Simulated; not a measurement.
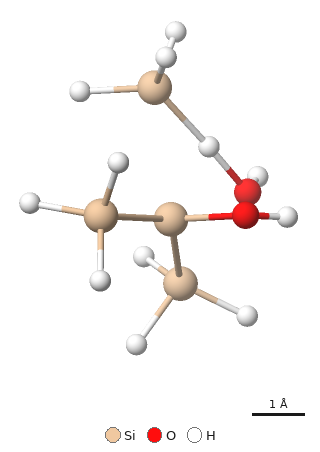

Si4H12O2, before the constrained relaxation. The picture is a ball-and-stick view, seen from a free direction.

The reaction that was planned forms Si1–O7, Si2–H6 and breaks Si1–Si2, H6–O7 (atoms numbered from 1 in input order).

Computed with RKS PBE0-D4/def2-SVP.

Input file:
```yaml
crystal:
  periodic: [false, false, false]
  atoms:
    - {symbol: Si, position_ang: [-0.266700, 0.551500, -0.382100]}
    - {symbol: Si, position_ang: [1.395300, -1.605700, -0.125900]}
    - {symbol: Si, position_ang: [-0.676400, 0.462200, -2.669400]}
    - {symbol: Si, position_ang: [-1.501300, 0.542500, 1.600300]}
    - {symbol: O, position_ang: [0.791600, 1.795300, -0.362000]}
    - {symbol: H, position_ang: [0.969000, -0.581300, 1.241200]}
    - {symbol: O, position_ang: [0.611100, 0.179500, 2.242400]}
    - {symbol: H, position_ang: [2.322100, -2.400600, 0.702300]}
    - {symbol: H, position_ang: [0.442500, -2.598300, -0.636800]}
    - {symbol: H, position_ang: [2.232600, -1.216800, -1.265300]}
    - {symbol: H, position_ang: [-1.540700, 1.552600, -3.142100]}
    - {symbol: H, position_ang: [0.519500, 0.502500, -3.517000]}
    - {symbol: H, position_ang: [-1.377000, -0.788400, -2.983400]}
    - {symbol: H, position_ang: [-1.724400, -0.770300, 2.205500]}
    - {symbol: H, position_ang: [-1.266300, 1.684500, 2.480400]}
    - {symbol: H, position_ang: [-2.880700, 0.841400, 1.089500]}
    - {symbol: H, position_ang: [1.151900, 2.122400, 0.459400]}
    - {symbol: H, position_ang: [0.798000, -0.273100, 3.062800]}
basis:
  gaussian: {orbitals: def2-SVP}
hamiltonian: {xc: pbe0, dispersion: d4}
relax: {f_tol: 0.04, max_steps: 150, escape_saddle: false, constraints: [{distance: [0, 6]}, {distance: [1, 5]}, {distance: [0, 1]}, {distance: [5, 6]}]}
```

Command:
```bash
dft run in.yaml --threads 4 --pin off --events-out ev --progress --plain --max-ram 46080MiB --backend cuda --devices 0, --max-vram 37GiB
```

What does the optimiser find from here?

H8 moves most after the best rigid fit: 1.15 Å. By element the largest moves are H 1.15 Å, O 0.97 Å, Si 0.36 Å. Among the contacts that change: Si4–O7 2.237 → 3.272 Å, Si1–H6 2.334 → 2.081 Å, Si4–H14 1.463 → 1.496 Å, Si4–H15 1.461 → 1.493 Å. Among the angles between lasting bonds that change: H6–Si2–H10 126.0° → 99.3°, H6–Si2–H9 120.4° → 143.5°, Si3–Si1–Si4 137.9° → 118.5°. After 19 accepted moves (22 points after the start) the energy has fallen by 0.762 eV. Largest force component left free by the constraints: 0.81 eV/Å at the start, 0.035 eV/Å at the end. The line search rejected the trial steps at points 9, 17, 19 of the run, counted from 0.

The structure at the end:

```xyz
18

Si   -0.1240    0.6592   -0.3313
Si    1.3090   -1.6640   -0.1569
Si   -0.8168    0.4992   -2.5669
Si   -1.7388    0.4178    1.3633
O     0.8912    1.9500   -0.1485
H     1.1369   -0.3385    0.9892
O     1.4802    0.4822    1.9473
H     1.2469   -2.4735    1.1003
H     0.5891   -2.4383   -1.2209
H     2.7234   -1.4409   -0.5734
H    -1.5676    1.7258   -2.9740
H     0.3677    0.3133   -3.4578
H    -1.7160   -0.6903   -2.6774
H    -1.4748   -0.8363    2.1352
H    -1.6492    1.5946    2.2782
H    -3.1243    0.3356    0.8027
H     1.2815    1.8851    0.7484
H     1.1858    0.0188    2.7423
```

After the run, drawn alike:

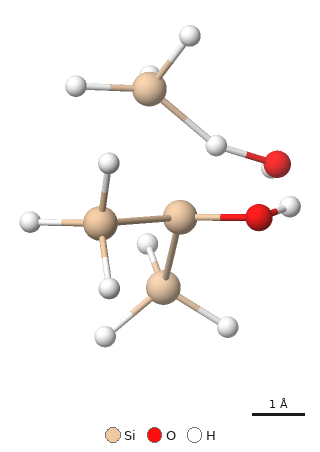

The PBE0-D4/def2-SVP run behind this (18 atoms in its input) took 23 s on one NVIDIA H100 GPU, with 4 threads of AMD EPYC 7R13. The host and GPU were shared, and the program was a development build.
